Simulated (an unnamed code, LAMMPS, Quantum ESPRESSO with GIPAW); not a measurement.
# What 17O and 29Si NMR sees in a model silicate glass

The model is a silicate glass of 31 atoms, Si7Zn5O19, relaxed by DFT.

```
Si Zn O
1.0
     7.52248    0.01174   -0.23094
     0.01174    7.31141    0.36174
    -0.23094    0.36174    7.09193
Si Zn O
7 5 19
Cartesian
  3.0087 6.8459 5.7459
  3.6039 0.3038 1.2267
  5.9201 3.7082 6.5669
  0.1622 5.8002 5.1959
  1.7332 1.9977 4.4885
  3.9928 4.1394 4.4586
  1.2111 5.6584 2.1403
  3.7004 3.6459 1.4500
  1.1027 2.4164 1.2980
  6.5087 0.8777 2.9821
  7.1620 0.7858 6.3482
  5.7933 5.5909 1.8807
  3.0504 1.8271 1.2432
  2.8895 0.7991 4.3569
  4.7282 4.2956 3.0182
  6.8138 2.0902 0.3063
  3.6475 7.3407 7.1728
  0.4586 5.4217 3.6182
  7.0605 4.5487 5.7527
  -0.0343 6.3726 1.3313
  3.8901 5.6346 5.1146
  1.5256 6.1994 6.0013
  1.7730 4.2711 1.5021
  5.0485 0.1063 1.9987
  6.6806 7.1142 5.0185
  1.0750 1.9029 5.9453
  5.2938 4.2954 0.4824
  4.8733 3.1424 5.4344
  2.5360 3.4248 4.2626
  2.4778 6.6648 2.2919
  0.6317 1.8550 3.2303
```

Atoms are numbered through the whole cell, in this order.

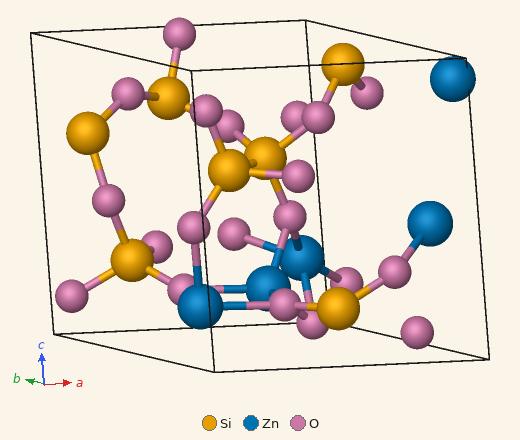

The relaxed model (silicon orange, zinc blue, oxygen pink). Bonds to atoms that aren't drawn are left out. Some periodic images of atoms are drawn too.

| atom | surroundings | further | mean bond (Å) | bridge angle (°) |
| --- | --- | --- | --- | --- |
| Si1 | Q4 | next 4 Si | 1.634 | 141 |
| Si2 | Q2 | next 2 Si | 1.642 | 148 |
| Si3 | Q2 | next 2 Si | 1.638 | 139 |
| Si4 | Q3 | next 3 Si | 1.635 | 150 |
| Si5 | Q2 | next 2 Si | 1.651 | 133 |
| Si6 | Q3 | next 3 Si | 1.636 | 139 |
| Si7 | Q2 | next 2 Si | 1.644 | 151 |
| O13 | non-bridging Si-O | near 2 Zn | 1.621 | - |
| O14 | bridging Si-O-Si | - | 1.652 | 123 |
| O15 | non-bridging Si-O | near 2 Zn | 1.625 | - |
| O16 | non-bridging Si-O | near 2 Zn | 1.646 | - |
| O17 | bridging Si-O-Si | - | 1.649 | 148 |
| O18 | bridging Si-O-Si | - | 1.662 | 153 |
| O19 | bridging Si-O-Si | - | 1.624 | 156 |
| O20 | non-bridging Si-O | near 2 Zn | 1.648 | - |
| O21 | bridging Si-O-Si | - | 1.631 | 151 |
| O22 | bridging Si-O-Si | - | 1.635 | 141 |
| O23 | non-bridging Si-O | near 2 Zn | 1.627 | - |
| O24 | non-bridging Si-O | near 2 Zn | 1.650 | - |
| O25 | non-bridging Si-O | near 2 Zn | 1.645 | - |
| O26 | non-bridging Si-O | near 1 Zn | 1.601 | - |
| O27 | non-bridging Si-O | near 2 Zn | 1.628 | - |
| O28 | bridging Si-O-Si | - | 1.646 | 123 |
| O29 | bridging Si-O-Si | - | 1.644 | 143 |
| O30 | bridging Si-O-Si | - | 1.633 | 149 |
| O31 | non-bridging Si-O | near 2 Zn | 1.678 | - |

Q: Estimate the NMR parameters of these atoms (PBE; GIPAW shieldings, PAW field gradients).

Reference lines, from the same functional and files: 17O: δ = (263.5 − σ) / 1.182, zero at liquid water, fitted to 7 measured sites in Al2O3, Li2SO4·H2O, MgO, Na2Si2O5 and SiO2, with a scatter of 5.0 ppm (standard error over the points kept); 29Si: δ = (307.6 − σ) / 1.246, zero at TMS, fitted to 11 measured sites in Al2Si2O5(OH)4, Al2SiO5, BaSiO3, Li2Si2O5, LiAlSi2O6, Mg3Si4O10(OH)2, Na2Si2O5, SiO2 and SrLi2SiO4 and others, with a scatter of 1.4 ppm (standard error over the points kept). Those crystals were relaxed in atoms and cell by the unnamed code on the PAW set used for this model (soft_1). The σ that goes into the lines is σ_iso plus the shape term of a spherical sample, 8.7 ppm here. The silicon line rests on four-coordinate oxides alone.

σ_iso holds no macroscopic shape term. C_Q is for 17O.

| atom | σ_iso (ppm) | span (ppm) | δ_iso (ppm) | C_Q (MHz) | η_Q |
| --- | --- | --- | --- | --- | --- |
| Si1 | 428.0 | 40.7 | -103.6 | - | - |
| Si2 | 418.8 | 69.2 | -96.2 | - | - |
| Si3 | 405.7 | 50.6 | -85.7 | - | - |
| Si4 | 423.8 | 35.1 | -100.2 | - | - |
| Si5 | 406.8 | 79.9 | -86.6 | - | - |
| Si6 | 417.3 | 42.7 | -95.0 | - | - |
| Si7 | 414.0 | 72.1 | -92.4 | - | - |
| O13 | 227.8 | 72.6 | 22.8 | 5.06 | 0.75 |
| O14 | 177.2 | 48.7 | 65.6 | -5.55 | 0.47 |
| O15 | 210.4 | 115.8 | 37.6 | 4.15 | 0.71 |
| O16 | 199.6 | 52.9 | 46.7 | 4.11 | 0.62 |
| O17 | 193.4 | 76.0 | 52.0 | -6.40 | 0.19 |
| O18 | 177.8 | 81.8 | 65.2 | -6.30 | 0.33 |
| O19 | 199.9 | 79.9 | 46.5 | -6.60 | 0.04 |
| O20 | 195.8 | 66.2 | 49.9 | 4.74 | 0.47 |
| O21 | 200.9 | 67.9 | 45.6 | -6.66 | 0.13 |
| O22 | 177.5 | 54.4 | 65.5 | -5.83 | 0.31 |
| O23 | 221.1 | 79.1 | 28.5 | 5.08 | 0.76 |
| O24 | 221.3 | 52.2 | 28.3 | 6.16 | 0.66 |
| O25 | 196.4 | 39.5 | 49.4 | 4.95 | 0.24 |
| O26 | 181.7 | 97.6 | 61.8 | -4.43 | 0.68 |
| O27 | 208.2 | 65.8 | 39.4 | 4.94 | 0.54 |
| O28 | 188.9 | 58.1 | 55.8 | -5.00 | 0.58 |
| O29 | 194.9 | 68.8 | 50.7 | -6.30 | 0.05 |
| O30 | 193.8 | 66.1 | 51.6 | -6.39 | 0.20 |
| O31 | 207.4 | 68.3 | 40.1 | 5.11 | 0.84 |

Non-bridging oxygens have smaller couplings than bridging ones (mean P_Q 5.2 against 6.2 MHz), as their bonds to the modifiers are more ionic. The mean 29Si shift falls with the number of bridging anions, by 6 to 7 ppm per bridge from Q2 to Q4, the order on which Qn assignments rest, though with so few atoms angles weigh in as well. The shares of structural units belong to this one small cell, cooled at 50 K/ps, and are not those of a real glass. In tests on four oxide crystals this set-up gave field gradients 4 to 9 % above those of a second PAW code at oxygen, and 6 % below at Al in corundum. The k mesh (2×2×2, shifted) is coarse and was not converged for this cell.

Wall times in the study that this comes from, which may hold more runs than are used here (PBE, Zn5Si7O19, 31 atoms, k-mesh 2×2×2), on shared hosts:

| program | run | cutoff | hardware | wall time |
| --- | --- | --- | --- | --- |
| unnamed code | SCF and fields at the nuclei | 420 eV | 4 threads of Arm Neoverse V1 | 17 s |

Each time is that of one step. Some steps read the files of earlier runs, which need not all be listed here.

[Logs are printed without paths, hosts, clocks, repeated set-up lines and the standing remarks that a program may print on its own settings, such as how far it seeks lower states.]

[Hosts, paths, dates, database ids (printed as entryN), source tags and the programs' standing remarks are cut or masked in the printed files.]

[Where a shifted k mesh is named, it is that of the shielding runs; field gradients and relaxations by the unnamed code can have run on the unshifted mesh.]

[This study's Quantum ESPRESSO runs used a patched development version (8.0dev).]
